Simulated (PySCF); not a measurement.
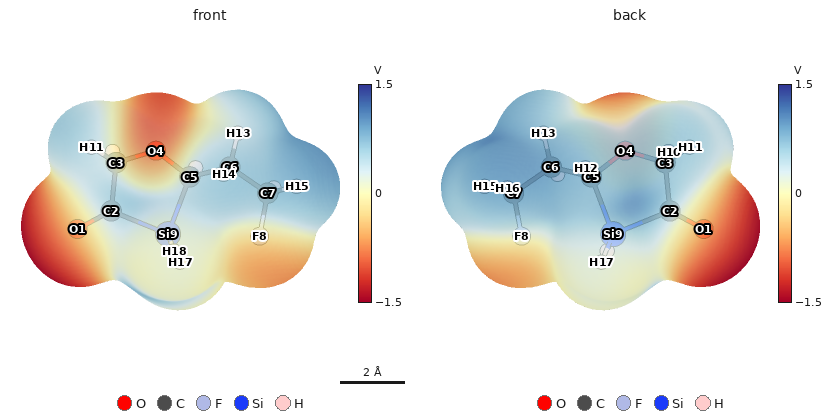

*C₅H₉FO₂Si. The molecular electrostatic potential painted on the density surface at 0.001 e/bohr³, seen from the front and from behind; the colour scale runs from red (negative) to blue (positive).*

Geometry: GFN2-xTB.

Theory: PBE0/pcSseg-1, SCF density, gas phase, non-relativistic in PySCF.

The calculation's input:

```
{"job": {"kind": "nmr", "xc": "PBE0", "basis": "pcSseg-1"}, "charge": 0, "multiplicity": 1}
O     -3.550580     0.270218     0.785016
C     -2.424903     0.231624     0.358147
C     -2.078558     0.315742    -1.120666
O     -0.713756     0.580842    -1.299697
C      0.100951    -0.201946    -0.419645
C      1.523481     0.337277    -0.507375
C      2.465588    -0.449212     0.384426
F      2.076579    -0.343185     1.703338
Si    -0.753942    -0.015518     1.291745
H     -2.356745    -0.652989    -1.571447
H     -2.637461     1.105843    -1.625721
H      0.095919    -1.247259    -0.776087
H      1.883671     0.279081    -1.535961
H      1.522296     1.385915    -0.207708
H      3.487794    -0.064079     0.329716
H      2.452460    -1.517268     0.145558
H     -0.738955    -1.228260     2.096981
H     -0.362598     1.219489     1.957723
```

Launched as:

```sh
OMP_NUM_THREADS=1 python probes_run.py task.json out
```

> Describe the electrostatic potential map.

The most negative region (about −1.5 V) lies over O1, the most positive (about +1.0 V) over C7, Si9 and H16. O1 is a likely acceptor of a hydrogen bond.

Timing: the PBE0/pcSseg-1 NMR shielding run behind this (18 atoms in its input) took 45 s of wall time on one thread of Arm Neoverse V2, with a peak memory of 0.93 GiB. The host was shared, so the time is rough.
